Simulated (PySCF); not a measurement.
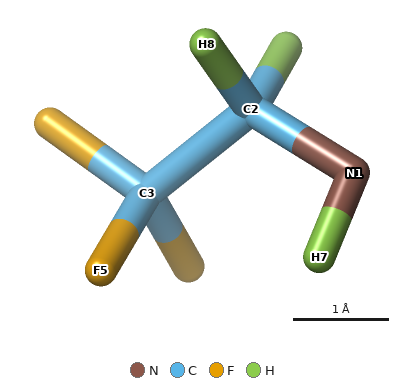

The structure (stick view, seen at a tilt; atoms are numbered from 1 in the order of the input). Bond lengths as drawn: C–C 1.51 Å, C–F 1.33 to 1.34 Å, C–H 1.10 to 1.11 Å, C–N 1.42 Å and H–N 1.03 Å.

## EPR calculation of C2H3F3N

The run: EPR calculation of C2H3F3N, multiplicity 2. Method and program: UKS B3LYP, pcH-1 on C F H N, non-relativistic, mean-field spin-orbit, GIAO (PySCF 2.14.0).

What the program printed
```
UKS, coarse grid
  cycle   1  E = -432.12041400  |g| = 6.57e-01
  cycle   2  E = -431.94380398  |g| = 1.04e+00
  cycle   3  E = -432.26119779  |g| = 3.89e-02
  cycle   4  E = -432.26160604  |g| = 2.79e-02
  cycle   5  E = -432.26194068  |g| = 5.22e-03
  cycle   6  E = -432.26195556  |g| = 2.00e-03
  cycle   7  E = -432.26195718  |g| = 1.28e-03
  cycle   8  E = -432.26195846  |g| = 2.55e-04
UKS, final grid
  cycle   1  E = -432.26195783  |g| = 2.81e-04
  cycle   2  E = -432.26195784  |g| = 3.91e-04
  cycle   3  E = -432.26195788  |g| = 5.16e-05
  cycle   4  E = -432.26195789  |g| = 3.81e-05
  cycle   5  E = -432.26195789  |g| = 1.43e-05
E = -432.26195789 Eh   <S^2> = 0.7533 (exact 0.7500)
g shifts (ppm)      1          2          3
  rmc          -207       -207       -207
  gc             -9         40         31
  oz_so         104       1619       5144
  total        -112       1452       4968
hyperfine (MHz)  atom isotope    a_iso     a_fc   dipolar eigenvalues
    0   14N      31.97      31.97    -45.15    -43.89     89.04
    1   13C     -35.90     -35.90     -4.30      0.03      4.27
    2   13C      18.60      18.60     -2.29     -1.76      4.05
    3   19F      -2.55      -2.55     -3.59     -2.40      5.99
    4   19F      -2.36      -2.36     -3.39     -1.96      5.35
    5   19F      -0.32      -0.32     -6.23     -1.76      8.00
    6    1H     -60.05     -60.05    -52.02    -10.18     62.20
    7    1H     194.26     194.26     -7.49     -3.23     10.72
    8    1H      52.64      52.64     -5.86     -5.28     11.14
```

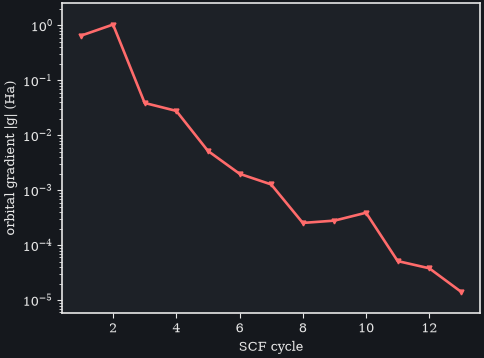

Convergence of the self-consistent field: orbital gradient |g| against the SCF cycle. All cycles printed in the log are drawn one after another.

This output came from the following input.

The input
```
{"job": {"kind": "epr", "basis": "pcH-1"}, "charge": 0, "multiplicity": 2}
N      0.236494    -1.527384     0.262197
C      1.054784    -0.382805     0.046338
C      0.410451     0.963252     0.305560
F      1.299532     1.950534     0.197619
F     -0.110054     1.011509     1.539378
F     -0.581561     1.206845    -0.553192
H     -0.466587    -1.277801     0.973315
H      1.934646    -0.445449     0.720701
H      1.464625    -0.380272    -0.978020
```

The first line tells a small driver script what to run in PySCF; the rest is the geometry in Å.

Launch command:
```bash
OMP_NUM_THREADS=1 python <driver script> task.json out
```

Key numbers

| quantity | value |
| --- | --- |
| outcome | converged |
| total energy | −432.261958 hartree |
| ⟨S²⟩ | 0.753 |
| isotropic g | 2.0044 |
| hardware | 1 CPU thread, shared host |
| wall time | 18 s |
| peak memory | 0.76 GiB |

Hardware used: one thread of Arm Neoverse V2. The machine was shared with other jobs.
